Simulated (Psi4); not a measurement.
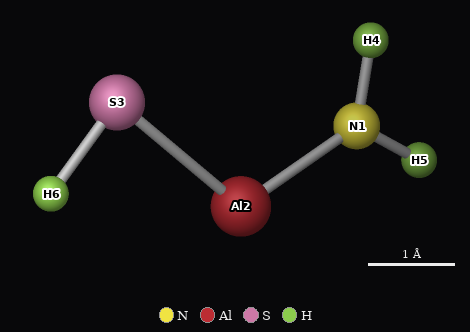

**Figure 1.** The structure (ball-and-stick view, seen at a tilt; atoms are numbered from 1 in the order of the input). Sticks mark near contacts.

AlNH3S: excited-state calculation

AlNH3S, multiplicity 2, computed with TDA (BLYP)/6-31G*, UKS (Psi4 1.11).

The geometry was optimised with BLYP/6-31G*.

Input (alh3ns.in)
```python
memory 1600 MB

molecule system {
  0 2
  N     -1.73614241     0.32010071    -1.93789146
  Al     0.27245504    -1.62452007    -0.00375111
  S      2.61218732     0.49614004     2.86081292
  H     -1.81478337     2.25022918    -1.86672249
  H     -2.92251436    -0.35110167    -3.30194491
  H      3.80684005    -1.59876310     3.76539458
  units bohr
  symmetry c1
}

set {
  basis     6-31G*
  reference uks
  save_jk   true
}

from psi4.driver.procrouting.response.scf_response import tdscf_excitations
e, wfn = energy("blyp", return_wfn=True)
states = tdscf_excitations(wfn, states=4, tda=True)
```

Run on 1 thread of Intel Xeon (Granite Rapids), 16 GiB of memory available, shared host.

Run as:
```bash
psi4 alh3ns.in alh3ns.out -n 1
```

What the program printed
```
Psi4 1.11 release

   => Loading Basis Set <=

    Name: 6-31G*
    Role: ORBITAL
    Keyword: BASIS

         ---------------------------------------------------------
                                   SCF
                              UKS Reference
                        1 Threads,   1525 MiB Core
         ---------------------------------------------------------

  ==> Geometry <==

    Molecular point group: c1
    Full point group: C1

    Geometry (in Bohr), charge = 0, multiplicity = 2:

       Center              X                  Y                   Z               Mass
    ------------   -----------------  -----------------  -----------------  -----------------
         N           -2.599778745014     0.625237180526    -2.764610087092    14.003074004430
         AL          -0.591181295014    -1.319383599474    -0.830469737092    26.981538530000
         S            1.748550984986     0.801276510526     2.034094292908    31.972071174400
         H           -2.678419705014     2.555365650526    -2.693441117092     1.007825032230
         H           -3.786150695014    -0.045965199474    -4.128663537092     1.007825032230
         H            2.943203714986    -1.293626629474     2.938675952908     1.007825032230

  Running in c1 symmetry.

  Rotational constants: A =      0.80537  B =      0.11362  C =      0.09957 [cm^-1]
  Rotational constants: A =  24144.45300  B =   3406.11480  C =   2985.12811 [MHz]
  Nuclear repulsion =  119.962722567254715

  Charge       = 0
  Multiplicity = 2
  Electrons    = 39
  Nalpha       = 20
  Nbeta        = 19

  ==> Algorithm <==

  SCF Algorithm Type is DF.
  DIIS enabled.
  MOM disabled.
  Fractional occupation disabled.
  Guess Type is SAD.
  Energy threshold   = 1.00e-06
  Density threshold  = 1.00e-06
  Integral threshold = 1.00e-12

  ==> Primary Basis <==

  Basis Set: 6-31G*
    Blend: 6-31G*
    Number of shells: 28
    Number of basis functions: 59
    Number of Cartesian functions: 59
    Spherical Harmonics?: false
    Max angular momentum: 2

  ==> DFT Potential <==

   => LibXC <=

    Version 7.1.2

   => Composite Functional: BLYP <=

    BLYP GGA Exchange-Correlation Functional

    Deriv               =              1
    GGA                 =           TRUE
    Meta                =          FALSE

    Exchange Hybrid     =          FALSE
    MP2 Hybrid          =          FALSE

   => Exchange Functionals <=

    1.0000     XC_GGA_X_B88

   => Correlation Functionals <=

    1.0000     XC_GGA_C_LYP

   => LibXC Density Thresholds  <==

    XC_GGA_C_LYP:  1.00E-14
    XC_GGA_X_B88:  1.00E-15

   => Molecular Quadrature <=

    Radial Scheme          =       TREUTLER
    Pruning Scheme         =           NONE
    Nuclear Scheme         =       TREUTLER

    Blocking Scheme        =         OCTREE
    BS radius alpha        =              1
    Pruning alpha          =              1
    Radial Points          =             75
    Spherical Points       =            302
    Total Points           =         130604
    Total Blocks           =           1026
    Max Points             =            256
    Max Functions          =             58
    Weights Tolerance      =       1.00E-15

   => Loading Basis Set <=

    Name: (6-31G* AUX)
    Role: JKFIT
    Keyword: DF_BASIS_SCF

  ==> Integral Setup <==

  DFHelper Memory: AOs need 0.013 GiB; user supplied 0.938 GiB.
  SCF_SUBTYPE=INCORE selected. In-core MEM_DF algorithm will be used.
  Using in-core AOs.

  ==> MemDFJK: Density-Fitted J/K Matrices <==

    J tasked:                   Yes
    K tasked:                    No
    wK tasked:                   No
    Memory [MiB]:               960
    Algorithm:                 Core
    Schwarz Cutoff:           1E-12
    Mask sparsity (%):       1.6662
    Fitting Condition:        1E-10

   => Auxiliary Basis Set <=

  Basis Set: (6-31G* AUX)
    Blend: CC-PVDZ-JKFIT
    Number of shells: 123
    Number of basis functions: 416
    Number of Cartesian functions: 416
    Spherical Harmonics?: false
    Max angular momentum: 3

  Cached 100.0% of DFT collocation blocks in 0.180 [GiB].

  Minimum eigenvalue in the overlap matrix is 1.0331065497E-02.
  Reciprocal condition number of the overlap matrix is 1.7787723087E-03.
    Using symmetric orthogonalization.

  ==> Pre-Iterations <==

  SCF Guess: Superposition of Atomic Densities via on-the-fly atomic UHF (no occupation information).

   -------------------------
    Irrep   Nso     Nmo
   -------------------------
     A         59      59
   -------------------------
    Total      59      59
   -------------------------

  ==> Iterations <==

                           Total Energy        Delta E     RMS |[F,P]|

   @DF-UKS iter SAD:  -696.69355776556370   -6.96694e+02   0.00000e+00
   @DF-UKS iter   1:  -696.66919175837688    2.43660e-02   1.71189e-02 ADIIS/DIIS
   @DF-UKS iter   2:  -694.37854911650004    2.29064e+00   3.12963e-02 ADIIS/DIIS
   @DF-UKS iter   3:  -697.09319801559525   -2.71465e+00   4.25163e-03 ADIIS/DIIS
   @DF-UKS iter   4:  -697.12185618769706   -2.86582e-02   3.55691e-03 ADIIS/DIIS
   @DF-UKS iter   5:  -697.14900600234648   -2.71498e-02   1.01337e-03 ADIIS/DIIS
   @DF-UKS iter   6:  -697.15178007628833   -2.77407e-03   2.52379e-04 ADIIS/DIIS
   @DF-UKS iter   7:  -697.15195582800027   -1.75752e-04   4.92163e-05 DIIS
   @DF-UKS iter   8:  -697.15196214830530   -6.32031e-06   1.91856e-05 DIIS
   @DF-UKS iter   9:  -697.15196312389742   -9.75592e-07   2.33791e-06 DIIS
   @DF-UKS iter  10:  -697.15196314252489   -1.86275e-08   8.72160e-07 DIIS
  Energy and wave function converged.

  ==> Post-Iterations <==

   Electrons on quadrature grid:
      Nalpha   =   19.9999995042 ; deviation = -4.958e-07
      Nbeta    =   18.9999995876 ; deviation = -4.124e-07
      Ntotal   =   38.9999990919 ; deviation = -9.081e-07

   @Spin Contamination Metric:   1.762969074E-03
   @S^2 Expected:                7.500000000E-01
   @S^2 Observed:                7.517629691E-01
   @S   Expected:                5.000000000E-01
   @S   Observed:                5.000000000E-01

    Orbital Energies [Eh]
    ---------------------

    Alpha Occupied:

       1A    -88.116750     2A    -55.467737     3A    -14.009492
       4A     -7.661689     5A     -5.692383     6A     -5.688746
       7A     -5.683434     8A     -3.943619     9A     -2.555843
      10A     -2.554694    11A     -2.551185    12A     -0.741015
      13A     -0.638592    14A     -0.424202    15A     -0.384569
      16A     -0.344796    17A     -0.280700    18A     -0.225638
      19A     -0.202256    20A     -0.169234

    Alpha Virtual:

      21A     -0.040164    22A     -0.002554    23A      0.005148
      24A      0.031421    25A      0.100656    26A      0.118999
      27A      0.132362    28A      0.163405    29A      0.202402
      30A      0.252472    31A      0.285904    32A      0.334750
      33A      0.360414    34A      0.423746    35A      0.433658
      36A      0.462239    37A      0.472757    38A      0.535139
      39A      0.658952    40A      0.691219    41A      0.713876
      42A      0.730856    43A      0.747652    44A      0.813078
      45A      0.815570    46A      0.839520    47A      0.859839
      48A      0.990559    49A      1.028764    50A      1.071855
      51A      1.105122    52A      1.633150    53A      1.781502
      54A      2.008648    55A      2.081100    56A      2.213612
      57A      2.306580    58A      3.564400    59A      3.806740

    Beta Occupied:

       1A    -88.115946     2A    -55.465712     3A    -14.008381
       4A     -7.660927     5A     -5.691883     6A     -5.686553
       7A     -5.682992     8A     -3.941020     9A     -2.553567
      10A     -2.550922    11A     -2.548496    12A     -0.739376
      13A     -0.634378    14A     -0.422586    15A     -0.378808
      16A     -0.341398    17A     -0.271048    18A     -0.223376
      19A     -0.201312

    Beta Virtual:

      20A     -0.121791    21A     -0.021136    22A     -0.000405
      23A      0.015286    24A      0.041927    25A      0.105554
      26A      0.126342    27A      0.144237    28A      0.172396
      29A      0.214189    30A      0.263338    31A      0.295426
      32A      0.343325    33A      0.365939    34A      0.445858
      35A      0.460382    36A      0.479521    37A      0.484945
      38A      0.549964    39A      0.666009    40A      0.693433
      41A      0.715373    42A      0.733017    43A      0.753713
      44A      0.822033    45A      0.826263    46A      0.841831
      47A      0.866648    48A      0.994803    49A      1.034777
      50A      1.073195    51A      1.112513    52A      1.633736
      53A      1.784630    54A      2.021357    55A      2.084276
      56A      2.218327    57A      2.310106    58A      3.566341
      59A      3.809527

    Final Occupation by Irrep:
              A
    DOCC [    19 ]
    SOCC [     1 ]
    NA   [    20 ]
    NB   [    19 ]

  @DF-UKS Final Energy:  -697.15196314252489

   => Energetics <=

    Nuclear Repulsion Energy =            119.9627225672547155
    One-Electron Energy =               -1202.4305247332256386
    Two-Electron Energy =                 437.6332457311552844
    DFT Exchange-Correlation Energy =     -52.3174067077093810
    Empirical Dispersion Energy =           0.0000000000000000
    VV10 Nonlocal Energy =                  0.0000000000000000
    Total Energy =                       -697.1519631425248917

  UHF NO Occupations:
  HONO-2 :   18  A 1.9996493
  HONO-1 :   19  A 1.9995287
  HONO-0 :   20  A 1.0000000
  LUNO+0 :   21  A 0.0004713
  LUNO+1 :   22  A 0.0003507
  LUNO+2 :   23  A 0.0000285
  LUNO+3 :   24  A 0.0000155

Computation Completed

Properties will be evaluated at   0.000000,   0.000000,   0.000000 [a0]

Properties computed using the SCF density matrix

 Multipole Moments:

 ------------------------------------------------------------------------------------
     Multipole            Electronic (a.u.)      Nuclear  (a.u.)        Total (a.u.)
 ------------------------------------------------------------------------------------

 L = 1.  Multiply by 2.5417464519 to convert [e a0] to [Debye]
 Dipole X            :          1.0142070           -1.4283590           -0.4141520
 Dipole Y            :         -1.5631301            1.2608715           -0.3022586
 Dipole Z            :          0.9497023           -1.4862972           -0.5365949
 Magnitude           :                                                    0.7421699

 ------------------------------------------------------------------------------------

	total time  =          3 seconds =       0.05 minutes

******************************************************************************************
**********                               WARNING                                **********
**********       The names of excited state variables changed between 1.5       **********
**********     and 1.6. For a quick solution, remove the symmetry specifier     **********
**********   from the variable name. For full details, see 'Notes on Psivars'   **********
**********                        in the documentation.                         **********
******************************************************************************************

         ---------------------------------------------------------
                         TDSCF excitation energies
         ---------------------------------------------------------

  ==> Options <==

     Residual threshold  : 1.0000e-04
     Initial guess       : denominators
     Reference           : UHF
     Solver type         : TDA (Davidson)

  ==> Requested Excitations <==

      4 singlet states with A symmetry

  ==> Seeking the lowest 4 singlet states with A symmetry

                         Generalized Davidson Solver

  ==> Options <==

    Max number of iterations        = 60
    Eigenvector tolerance           = 1.0000e-04
    Max number of expansion vectors = 800

  => Iterations <=
                           Max[D[value]]     Max[|R|]   # vectors
  DavidsonSolver iter   1:   1.54673e-01  4.78090e-02     16
  DavidsonSolver iter   2:   4.28653e-03  8.78881e-03     20
  DavidsonSolver iter   3:   1.20558e-04  2.47499e-03     24
  DavidsonSolver iter   4:   9.14815e-06  5.65445e-04     28
  DavidsonSolver iter   5:   4.22012e-07  1.01986e-04     29
  DavidsonSolver iter   6:   1.40467e-08  9.90216e-05     30      Converged

******************************************************************************************
**********                               WARNING                                **********
**********  Length-gauge rotatory strengths are **NOT** gauge-origin invariant  **********
******************************************************************************************

                                    Excitation Energy         Total Energy        Oscillator Strength             Rotatory Strength
     #   Sym: GS->ES (Trans)        au              eV              au          au (length)    au (velocity)    au (length)    au (velocity)
    ---- -------------------- --------------- --------------- --------------- --------------- --------------- --------------- ---------------
     1        A->A (1 A)       0.07879         2.14408        -697.07317       0.0001          0.0009         -0.0006         -0.0001
     2        A->A (1 A)       0.09922         2.69980        -697.05275       0.0033          0.0001         -0.0014          0.0008
     3        A->A (1 A)       0.13711         3.73097        -697.01485       0.0669          0.0070         -0.0037          0.0063
     4        A->A (1 A)       0.15213         4.13958        -696.99984       0.0196          0.0060          0.0009         -0.0029

Contributing excitations
Only contributions with abs(coeff) > 1.00e-01 will be printed:

Excited State    1 (1 A):   0.07879 au   578.26 nm f = 0.0001
Alpha orbitals:
  Sums of squares: Xssq =  3.013368e-03
Beta orbitals:
  Sums of squares: Xssq =  9.969866e-01
     19a (b) ->  20a (b)   -0.998179 (99.636%)

Excited State    2 (1 A):   0.09922 au   459.24 nm f = 0.0033
Alpha orbitals:
  Sums of squares: Xssq =  3.311490e-02
     20a (a) ->  21a (a)   -0.173825 ( 3.022%)
Beta orbitals:
  Sums of squares: Xssq =  9.668851e-01
     18a (b) ->  20a (b)   -0.982623 (96.555%)

Excited State    3 (1 A):   0.13711 au   332.31 nm f = 0.0669
Alpha orbitals:
  Sums of squares: Xssq =  9.585915e-01
     20a (a) ->  21a (a)   -0.975054 (95.073%)
Beta orbitals:
  Sums of squares: Xssq =  4.140850e-02
     18a (b) ->  20a (b)    0.171045 ( 2.926%)

Excited State    4 (1 A):   0.15213 au   299.51 nm f = 0.0196
Alpha orbitals:
  Sums of squares: Xssq =  3.259196e-01
     18a (a) ->  21a (a)   -0.146532 ( 2.147%)
     19a (a) ->  21a (a)    0.514277 (26.448%)
     20a (a) ->  22a (a)   -0.138305 ( 1.913%)
     20a (a) ->  24a (a)   -0.106030 ( 1.124%)
Beta orbitals:
  Sums of squares: Xssq =  6.740804e-01
     17a (b) ->  20a (b)   -0.810353 (65.667%)

******************************************************************************************
**********                               WARNING                                **********
**********       The names of excited state variables changed between 1.5       **********
**********     and 1.6. For a quick solution, remove the symmetry specifier     **********
**********   from the variable name. For full details, see 'Notes on Psivars'   **********
**********                        in the documentation.                         **********
******************************************************************************************

    Psi4 run time: 0:00:08.16
```

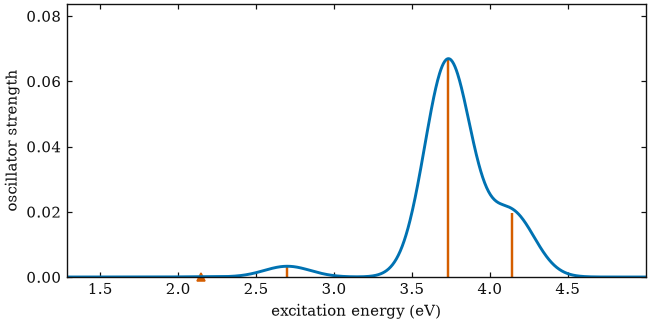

**Figure 2.** Computed excitations as sticks (degenerate states added up, dark ones marked on the axis), with a Gaussian envelope of 0.35 eV full width at half maximum, scaled to the tallest. Of the 4 states the lowest lies at 2.14 eV (f = 0.000); the strongest line is at 3.73 eV, or 332 nm (f = 0.067).

Results in brief

- outcome: converged
- total energy: −697.151963 hartree
- basis functions: 59
- ⟨S²⟩: 0.752
- dipole moment: 1.89 D
- lowest excitation: 2.14 eV
- wall time: 9.3 s
- peak memory: 0.41 GiB
